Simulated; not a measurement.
# C₆H₁₈AlN: what the fields show

```xyz
26

C    -1.2147   -0.7440   -1.4676
N    -0.0513    0.0278   -1.0204
C    -0.1839    1.4201   -1.4598
C     1.1721   -0.5529   -1.5819
H    -1.1283   -1.7700   -1.1106
H    -2.1216   -0.3045   -1.0545
H    -1.2780   -0.7467   -2.5625
H    -1.0771    1.8573   -1.0141
H    -0.2618    1.4741   -2.5524
H     0.6855    1.9882   -1.1312
H     1.2628   -1.5892   -1.2587
H     2.0366    0.0037   -1.2208
H     1.1497   -0.5145   -2.6776
C    -1.7584    0.5773    1.6044
Al    0.0538   -0.0292    1.0710
C     1.5290    1.2403    1.4566
C     0.4546   -1.9402    1.4233
H    -2.0562    1.5457    1.1861
H    -1.7788    0.7051    2.6936
H    -2.5529   -0.1395    1.3696
H     1.2802    2.2861    1.2453
H     2.4696    1.0162    0.9404
H     1.7598    1.1951    2.5280
H    -0.2573   -2.6445    0.9777
H     0.4080   -2.1148    2.5052
H     1.4587   -2.2473    1.1109
```

Geometry: PBE0-D4/def2-TZVP.

The calculation used an electronic-structure code, RKS PBE0-D4/def2-TZVPPD.

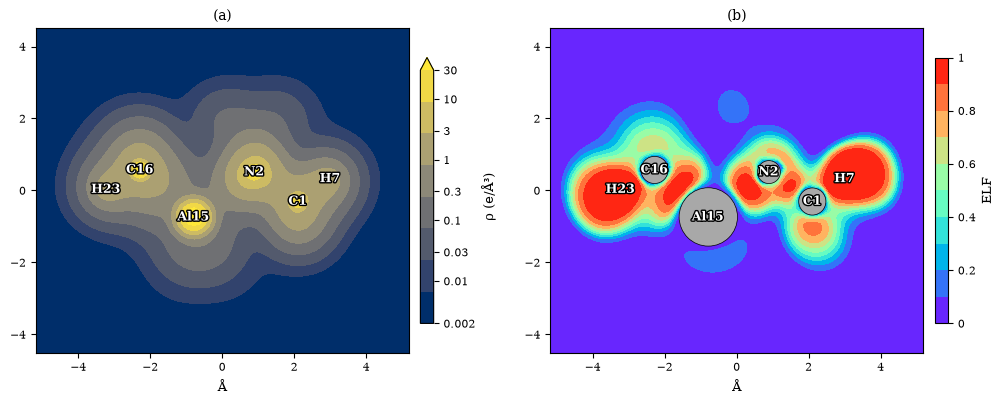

Figure 1. (a) total electron density; (b) ELF on the plane of atoms N2, Al15 and C16. Grey discs cover the atomic cores in the ELF map.

Q: Describe what can be read from this map.

A:
- The section cuts through C, N, H and Al sites.
- C–N (1.47 Å): ρ at the midpoint is about 1.9 e/Å³; the ELF peaks at about 0.95 between the atoms, as expected for a shared electron pair.
- C–Al (1.98 Å): ρ at the midpoint is about 0.68 e/Å³; the ELF peaks at about 0.95 between the atoms: a polar covalent bond.
- Al–N (2.09 Å): ρ is about 0.47 e/Å³ halfway; the ELF peaks at about 0.95 in the valence shell of N, 0.7 Å from its nucleus, and is about 0.80 at the midpoint.
- C–H (1.10 Å): ρ at the midpoint is about 2 e/Å³; the ELF climbs to about 1 towards the hydrogen, as it does in any bond to H; a covalent bond by its length.

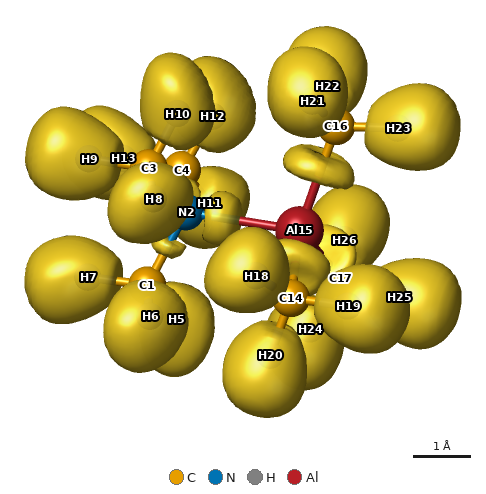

Figure 2. Isosurface of the electron localisation function at 0.85 (yellow), seen at an oblique angle. Core shells and regions of very low density are left out.

Q: Describe the localisation domains.

A: The surface consists of three regions between bonded Al–C atoms (shared pairs), three regions between bonded C–N atoms (shared pairs), 18 regions around hydrogen nuclei and one lobe of the valence shell of N pointing towards Al.

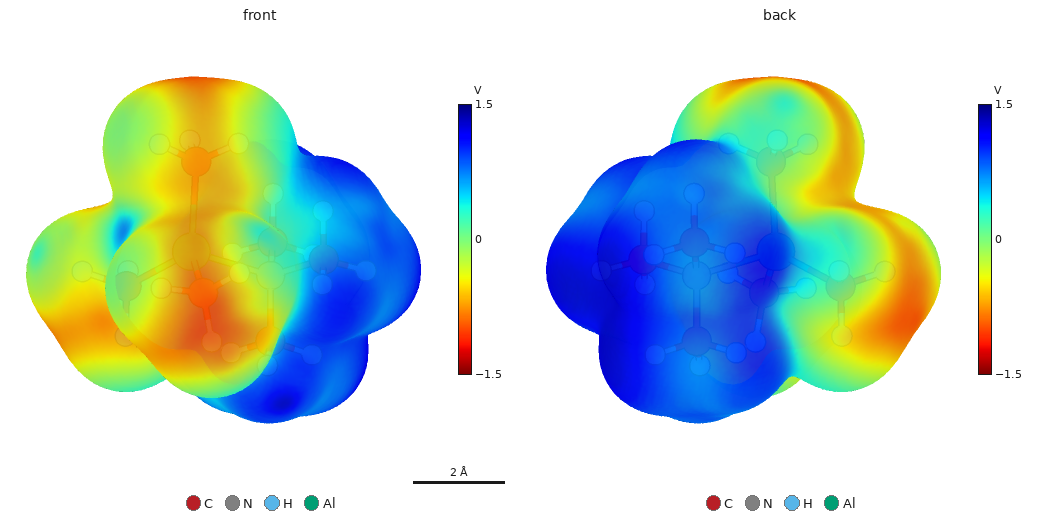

Figure 3. The molecular electrostatic potential painted on the density surface at 0.002 e/bohr³, seen from the front and from behind; red is negative and blue positive.

Q: Where is the surface potential most negative and most positive?

A: The most negative region (about −1.0 V, or −23 kcal/mol for a unit charge) lies over C14, C16 and C17, the most positive (about +1.3 V, or +30 kcal/mol for a unit charge) over H5, H7, H9 and H13.

Timing: the PBE0-D4/def2-TZVPPD run behind this (26 atoms in its input) took 3 s on one NVIDIA H100 GPU, with 11 threads of AMD EPYC 7R13. Launch command: `dft run in.yaml --threads 11 --pin off --events-out ev --progress --plain --max-ram 174080MiB --backend cuda --devices 0, --max-vram 75GiB`. The host was shared with other jobs. The program was a development build.
